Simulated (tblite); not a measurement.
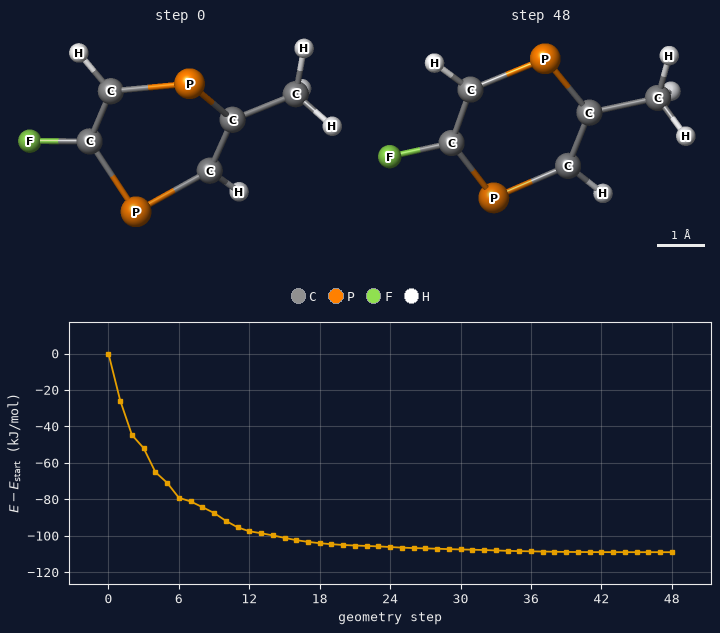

First and last geometry of a relaxation of C$_{5}$H$_{5}$FP$_{2}$, with the history of the run. A ball-and-stick model, seen at a tilt.

Computed with GFN2-xTB geometry optimisation, gas phase in tblite. 

### Read the history and describe the run.

It converged. The energy falls by 109.0 kJ/mol in 48 geometry steps. The largest move after the best rigid fit is that of a P atom, 0.86 Å. Largest moves by element: P 0.86 Å, F 0.62 Å, H 0.34 Å, C 0.22 Å. Some distances before and after: C–P 1.871 → 1.751 Å, C–P 1.839 → 1.735 Å, C–F 1.340 → 1.360 Å, C–C 1.387 → 1.376 Å. Bond angles that change, for instance: P–C–C 124.6° → 130.7°, C–P–C 97.0° → 102.7°, C–C–P 126.1° → 131.3°. Among other motions, torsion angles change about C–P by about 40°, C–P by about 40°, C–P by about 35°. Cost: 0.26 s on 1 thread of Arm Neoverse V2 (shared host).

```
step  E − E(0), kJ/mol
   0              0.00
   1            -25.79
   2            -44.68
   3            -51.90
   4            -65.07
   5            -70.92
   6            -79.14
   7            -81.15
   8            -84.26
   9            -87.47
  10            -91.78
  12            -97.51
  14            -99.77
  16           -102.38
  18           -104.04
  20           -105.03
  22           -105.55
  24           -106.15
  26           -106.72
  28           -107.09
  30           -107.48
  32           -107.80
  34           -108.25
  36           -108.51
  38           -108.75
  40           -108.90
  42           -108.95
  44           -108.97
  46           -108.98
  48           -108.99
```
